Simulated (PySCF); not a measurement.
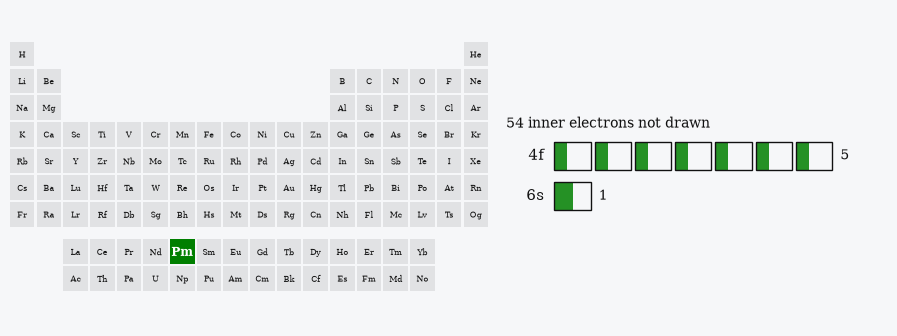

Figure 1. Left, the place of promethium in the periodic table; right, the outer shells of the nominal configuration: a box for each of the 2l + 1 orbitals, shaded by the share of the shell that is filled, with the electron count at the right.

## Run report: Pm⁺, atomic calculation

- system: Pm⁺, configuration 1s2 2s2 2p6 3s2 3p6 3d10 4s2 4p6 4d10 4f5 5s2 5p6 6s1, multiplicity 7.
- method: unrestricted PBE0, cc-pVDZ-X2C, spin-free X2C-1e, Gaussian nucleus (PySCF)

**Input**
```python
from pyscf import gto, scf, dft, mp, cc
import basis_set_exchange as bse
mol = gto.M(atom="Pm 0 0 0", charge=1, spin=6, symmetry="D2h",
            basis=gto.basis.parse(bse.get_basis("cc-pVDZ-X2C", elements=["Pm"], fmt="nwchem")),
            nucmod="G")
mf = dft.UKS(mol, xc="PBE0").sfx2c1e()
mf.irrep_nelec = {'Ag': (10, 9), 'B1g': (2, 2), 'B2g': (2, 2), 'B3g': (2, 2), 'Au': (1, 0), 'B1u': (6, 4), 'B2u': (6, 4), 'B3u': (4, 4)}
mf.kernel()
```

The script is an equivalent of what the driver set up; the driver started from orbitals of its own, so the log can be shorter than this script's would be, and it computed the properties (radii, ⟨L²⟩, response) afterwards. It held the occupations shell by shell, which the script's counts by irreducible representation don't always enforce.

Hardware: 1 CPU thread, shared host.

**Output (extracts)**
```
damping factor = 0
level_shift factor = 0
DIIS = <class 'pyscf.scf.diis.CDIIS'>
diis_start_cycle = 1
diis_space = 10
diis_damp = 0
SCF conv_tol = 1e-09
SCF conv_tol_grad = None
number electrons alpha = 33  beta = 27
XC functionals = PBE0
    C. Adamo and V. Barone.,  J. Chem. Phys. 110, 6158 (1999)
    M. Ernzerhof and G. E. Scuseria.,  J. Chem. Phys. 110, 5029 (1999)
cycle= 1 E= -10019.3469384825  delta_E= -0.0124  |g|= 0.103  |ddm|= 0.351
cycle= 2 E= -10019.3461571656  delta_E= 0.000781  |g|= 0.118  |ddm|= 0.122
cycle= 3 E= -10019.3484320841  delta_E= -0.00227  |g|= 0.0109  |ddm|= 0.041
cycle= 4 E= -10019.3484532502  delta_E= -2.12e-05  |g|= 0.000842  |ddm|= 0.0135
cycle= 5 E= -10019.3484536869  delta_E= -4.37e-07  |g|= 0.000132  |ddm|= 0.00446
cycle= 6 E= -10019.3484539117  delta_E= -2.25e-07  |g|= 8.77e-05  |ddm|= 0.00276
cycle= 7 E= -10019.3484541719  delta_E= -2.6e-07  |g|= 3.74e-05  |ddm|= 0.00515
cycle= 8 E= -10019.3484542304  delta_E= -5.85e-08  |g|= 5.48e-06  |ddm|= 0.00365
cycle= 9 E= -10019.3484542306  delta_E= -2.11e-10  |g|= 8.53e-07  |ddm|= 0.00019
converged SCF energy = -10019.3484542306  <S^2> = 12.001996  2S+1 = 7.0005703
```

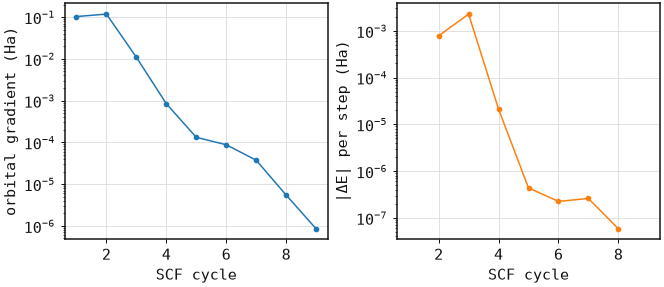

Figure 2. Convergence: orbital gradient and change of the energy from step to step (the smallest changes aren't drawn) against the SCF cycle. The residual falls almost steadily, with no more than small rises or pauses. It goes from 0.10 to 8.5×10⁻⁷ in 9 steps.

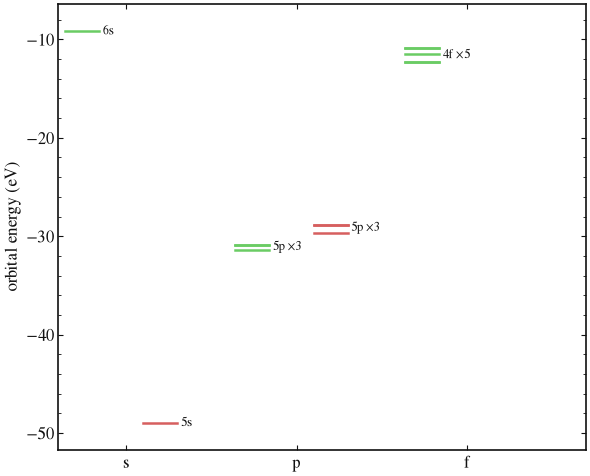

Figure 3. Orbital energies of the mean field, from the top down to −49.0 eV, by angular momentum, α spin at the left of each column and β at the right; ×n counts the orbitals under one label. The highest filled orbital is 6s α at −9.16 eV, the lowest empty one s β at −6.80 eV.

**Results in brief**

```
      quantity                    value
       outcome                converged
  total energy      −10019.3485 hartree
          ⟨S²⟩                   12.002
          ⟨L²⟩                    24.01
SCF iterations                        9
      CPU time  9.1 s (integrals apart)
```

**Notes**

⟨L²⟩ departs from that of the intended term, so the determinant mixes terms.
